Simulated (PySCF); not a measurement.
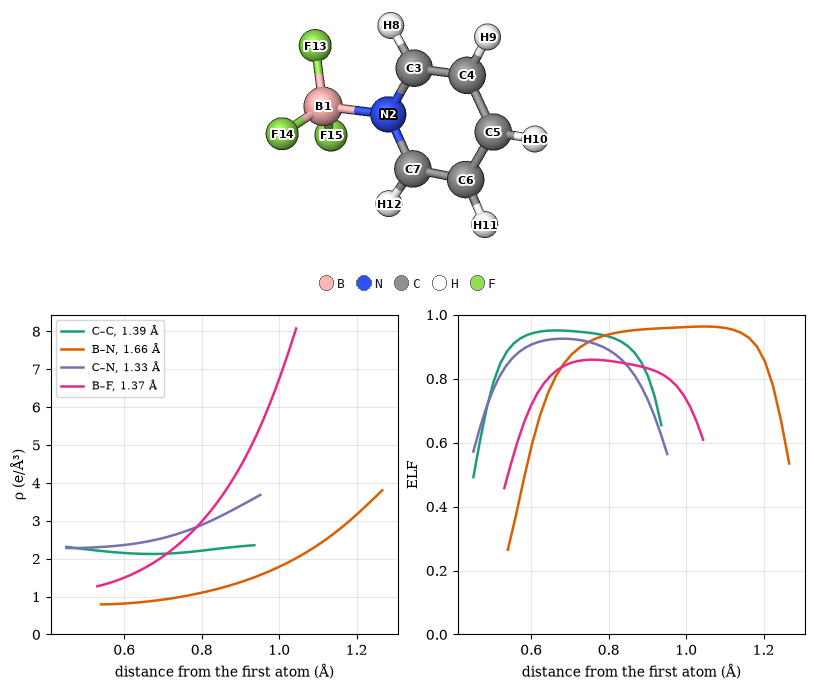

C₅H₅BF₃N (B(py)F3). Electron density and ELF along straight lines between neighbouring atoms. The curves leave out the atomic cores. The structure is drawn too.

Geometry: PBE0-D3(BJ)/def2-SVP.

These are results of CAM-B3LYP/def2-SVPD, SCF density, gas phase (PySCF), not measurements.

```xyz
15

B    -0.1182    0.1342   -2.2829
N     0.0008    0.0113   -0.6314
C     1.0662    0.4876    0.0168
C     1.1418    0.4451    1.4027
C     0.0809   -0.1080    2.1155
C    -1.0192   -0.6078    1.4200
C    -1.0213   -0.5339    0.0354
H     1.8512    0.8989   -0.6202
H     2.0235    0.8398    1.9096
H     0.1111   -0.1519    3.2068
H    -1.8674   -1.0540    1.9409
H    -1.8374   -0.9137   -0.5823
F     1.1437    0.4629   -2.7047
F    -1.0466    1.1174   -2.4956
F    -0.5418   -1.1039   -2.6867
```

**Compare the contacts.**

C–C (1.39 Å): ρ at the midpoint is about 2.1 e/Å³; the ELF peaks at about 0.95 between the atoms; localised, covalent bonding.
B–N (1.66 Å): ρ at the midpoint is about 1.2 e/Å³; the ELF peaks at about 0.95 between the atoms; a polar covalent bond.
C–N (1.33 Å): ρ is about 2.5 e/Å³ halfway; the ELF peaks at about 0.95 between the atoms; localised, covalent bonding.
B–F (1.37 Å): ρ at the midpoint is about 2 e/Å³; the ELF peaks at about 0.85 between the atoms (a shared but strongly polarised pair).

Time and hardware: the TDDFT CAM-B3LYP/def2-SVPD run behind this (15 atoms in its input) took 83 s on one thread of Arm Neoverse V2, with a peak memory of 1.2 GiB. The host was shared with other jobs.
